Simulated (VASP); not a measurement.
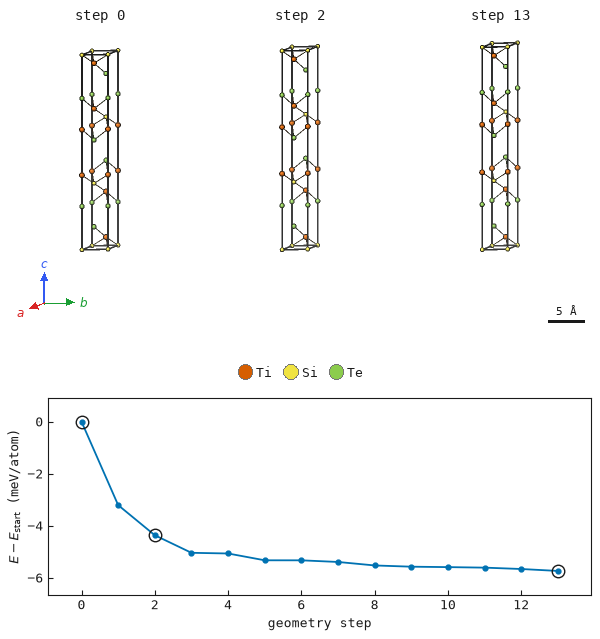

Frames of a relaxation of crystalline Ti$_{2}$SiTe$_{2}$ (a generated structure, set up in R-3m), marked on the history of the run. A ball-and-stick model of the conventional cell (3 times the calculation's cell), seen slightly off an axis. Lengths and directions refer to the drawn axes.

The run lets cell and atoms move.

All numbers below come from Kohn-Sham DFT of a periodic cell, PBE, VASP PAW PBE potentials, recommended (VASP 6.6.1).

Input file:
```
PREC = Accurate
ENCUT = 520
EDIFF = 1E-6
ISMEAR = 0
SIGMA = 0.1
LREAL = False
LASPH = True
NELM = 120
ALGO = Normal
ISIF = 3
LWAVE = False
LCHARG = False
GGA = PE
IBRION = 2
NSW = 90
EDIFFG = -0.01
KPAR = 4
```

Run as
```bash
cat potpaw_PBE.64/Ti_sv/POTCAR potpaw_PBE.64/Si/POTCAR potpaw_PBE.64/Te/POTCAR > POTCAR
mpirun -np 4 vasp_std > vasp.out
```

Q: What happens along the run?

A: The run was cut off at its time limit before the relaxation converged, so the last structure is only a point on the way. The largest moves relative to the cell, 0.021 Å, are those of Te atoms. By element the largest moves are Te 0.021 Å, Ti 0.019 Å. Si stays in place. The drawn cell changes as follows: a = b 3.744 → 3.681 Å (−1.7 %), c 28.134 → 29.241 Å (+3.9 %); the volume changes by +0.4 %. Some distances before and after: Te–Ti 2.757 → 2.770 Å, Si–Ti 2.576 → 2.565 Å. Bond angles that change, for instance: Ti–Te–Ti 85.5° → 83.3°, Te–Ti–Te 85.5° → 83.3°. The space group stays R-3m (No. 166). Over 13 geometry steps the energy falls by 5.7 meV per atom. The largest force component goes from 0.16 to 0.053 eV/Å. The pressure goes from −0.04 to −0.07 GPa. From step 0 to 2: Te atoms move most (0.02 Å), volume −0.2 %, energy −4.4 meV per atom. From step 2 to 13: Te atoms move most (0.04 Å), volume +0.7 %, energy −1.4 meV per atom.

```csv
step,"E − E(0), meV/atom","largest force component, eV/Å","pressure, GPa","volume, Å³/atom"
0,0.00,0.1572,-0.04,22.767
1,-3.21,0.0244,-0.20,22.746
2,-4.37,0.1526,-0.35,22.720
3,-5.04,0.0212,0.47,22.517
4,-5.07,0.0426,0.34,22.549
5,-5.33,0.0359,0.04,22.661
6,-5.33,0.0412,0.02,22.668
7,-5.39,0.0401,-0.02,22.692
8,-5.53,0.0568,-0.11,22.762
9,-5.57,0.0920,-0.29,22.904
10,-5.59,0.0813,-0.27,22.863
11,-5.61,0.0782,-0.24,22.863
12,-5.66,0.0682,-0.18,22.865
13,-5.74,0.0535,-0.07,22.869
```

Run time: the PBE cell relaxation behind this (5 atoms in its input) was stopped at its time limit after 61 min of wall time on 4 MPI ranks of Intel Xeon Platinum 8259CL (Skylake/Cascade Lake). The host was shared, so the time is rough.
